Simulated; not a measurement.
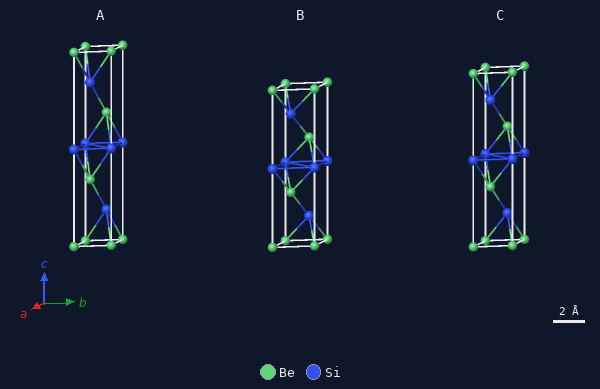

3 geometries from one relaxation of crystalline BeSi (built on the CuPt (L1_1)_166 type) (coarse preliminary run), in shuffled order. A ball-and-stick model of the conventional cell (3 times the calculation's cell), seen slightly off an axis. Lengths and directions refer to the drawn axes.

Case: CuPt (L1_1) type (R-3m, No. 166).

Method: DFT PBE, scalar-relativistic, plane waves, PAW. (plane-wave cutoff 420 eV; k-point mesh 12 × 12 × 12; occupations gaussian; smearing width 0.1 eV; no spin polarisation; cell and atoms relaxed; force threshold 0.04 eV/Å; at most 70 steps)

**Order the frames from highest to lowest energy.**

A, C, B. They are steps 0, 3, 11, at +59.5 meV per atom, +17.6 meV per atom relative to the last. The energy falls by 59.5 meV per atom in 7 accepted moves (11 points after the start). All forces vanish by symmetry, so only the cell relaxes. Pressure: −0.19 GPa at the start and 0.01 GPa at the end. The line search rejected the trial steps at points 6, 9 of the run. The SCF was repeated twice at an unchanged geometry on a basis and grid sized afresh for the cell, which shifted the energy by 1.4 meV per atom at most. No atom moves by more than 0.005 Å relative to the cell. Cell: a = b 2.493 → 2.812 Å (+12.8 %), c 12.857 → 10.395 Å (−19.1 %). Volume +2.8 %. Near-neighbour distances that change, for instance: Si–Si 2.493 → 2.812 Å, Be–Si 2.582 → 2.374 Å. Among the angles between lasting bonds that change: Be–Si–Be 122.2° → 107.4°, Si–Be–Si 57.8° → 72.6°, Be–Si–Be 57.8° → 72.6°. The space group stays R-3m (No. 166). The run took 28 s on 1 thread of Intel(R) Xeon(R) Platinum 8488C (Sapphire Rapids) (shared host), peak memory 0.37 GiB.
